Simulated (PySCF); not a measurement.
# Excited-state calculation, with input and output: C₃H₁₁AsSi₂

System: C₃H₁₁AsSi₂.
Method: TDDFT X3LYP/6-31G*, vertical, gas phase, core orbitals frozen in the response (PySCF 2.14.0).

Some settings of this run were made unusual or wrong on purpose. The geometry comes from this level: GFN2-xTB.

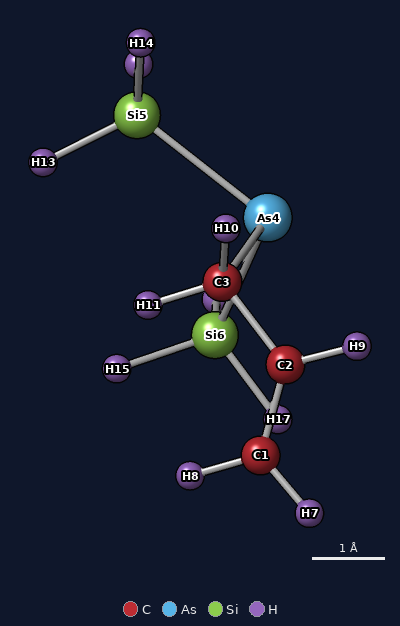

**Figure 1.** The structure (ball-and-stick view, seen at an oblique angle; atoms are numbered from 1 in the order of the input). Bond lengths as drawn: As–C 2.01 Å, As–Si 2.32 Å, C–C 1.32 to 1.48 Å, C–H 1.08 to 1.10 Å and H–Si 1.47 Å.

**The input**
```
{"job": {"kind": "uv", "xc": "X3LYP", "basis": "6-31G*", "nstates": 1, "ntriplets": 0, "tda": false, "scf": {"conv": 0.001, "max_cycle": 53}}, "charge": 0, "multiplicity": 1}
C     -1.715200     0.947815     1.949840
C     -1.479213    -0.277985     1.513723
C     -0.168579    -0.753199     1.006739
As    -0.246183    -0.964201    -0.994638
Si     2.025145    -1.375258    -1.261633
Si    -0.213869     1.300142    -1.506800
H     -2.689750     1.256600     2.287735
H     -0.934818     1.690827     1.995469
H     -2.283778    -1.005736     1.479811
H      0.066698    -1.736725     1.427670
H      0.629702    -0.057787     1.279490
H      2.391646    -1.389214    -2.682183
H      2.907922    -0.406903    -0.590745
H      2.358799    -2.694664    -0.702502
H      0.795718     2.066170    -0.757874
H      0.066570     1.501068    -2.933951
H     -1.517808     1.911081    -1.221138
```

The first line tells a small driver script what to run in PySCF; the rest is the geometry in Å.

Run on 1 CPU thread, shared host.

Run as:
```bash
OMP_NUM_THREADS=1 python <driver script> task.json out
```

**What the program printed**
```
final grid: 129648 points
cycle   1  E = -2935.2287617969  dE = -4.708e-01  |g| = 3.946e-01  |ddm| = 3.658e+00
cycle   2  E = -2935.2213297386  dE =  7.432e-03  |g| = 4.125e-01  |ddm| = 8.837e-01
cycle   3  E = -2935.2661800626  dE = -4.485e-02  |g| = 6.281e-02  |ddm| = 5.410e-01
cycle   4  E = -2935.2672597528  dE = -1.080e-03  |g| = 2.603e-02  |ddm| = 1.022e-01
cycle   5  E = -2935.2674325190  dE = -1.728e-04  |g| = 9.866e-03  |ddm| = 3.153e-02
converged SCF energy = -2935.2674325190

Static polarisability (au): isotropic 108.398, principal 86.163 103.150 135.882

Singlet excitations
state   eV       nm        f      main configurations
  1   5.5475    223.5   0.02617   H->L 0.74, H->L+1 0.14, H-1->L 0.09
```

**Outcome**

```tsv
quantity	value
outcome	converged
total energy	−2935.267433 hartree
HOMO	−6.66 eV
LUMO	−0.17 eV
dipole moment	1.09 D
mean polarisability	108.40 a.u.
lowest excitation	5.55 eV
wall time	16 s
peak memory	0.62 GiB
```

**Diagnosis**

Some settings of this run were drawn to be unusual or wrong. It converged; results that depend on the unusual settings are not reference values. Spin–orbit coupling is left out, which matters for the heavy atoms.

Hardware used: one thread of Intel Xeon Platinum 8259CL. The machine was shared with other jobs.
